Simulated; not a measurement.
# A vibronic line shape, S = 15.3

A model of a colour centre with displaced harmonic modes; the modes are chosen for illustration and stand for no material. The left panel shows one vibration and how strongly an electronic transition excites it, the right one the spectrum that follows at 150 K. The transition without any vibration lies at 3.882 eV (dashed).

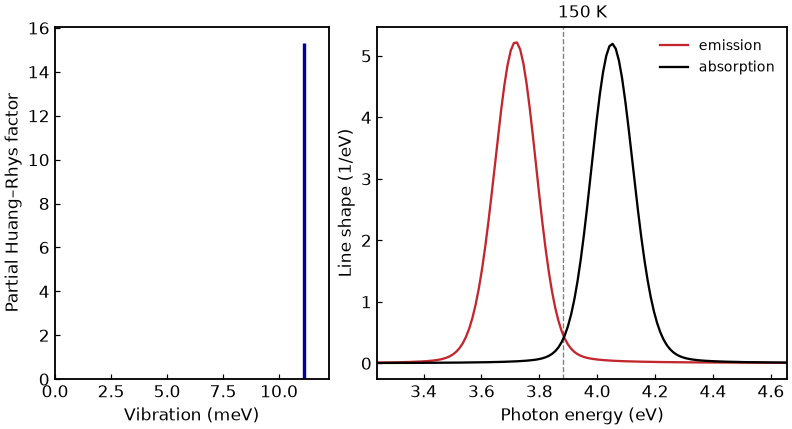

The Huang–Rhys factor is 15.30, the mean number of quanta that the transition leaves behind at low temperature, and the relaxation energy 0.17 eV. At absolute zero the zero-phonon line has a share exp(−15.30) = 2.3 × 10⁻⁷ of the line shape, before the factor of the photon energy that emission and absorption add, so the spectrum is all sideband. Emission peaks at 3.723 eV and absorption at 4.053 eV, on either side of the zero-phonon line.

Unless a measurement is named, the values are calculated.

Cost of the run (sum-sidebands (post-processing)): 0.1 s of wall time on 1 thread of Arm Neoverse V1, shared host.
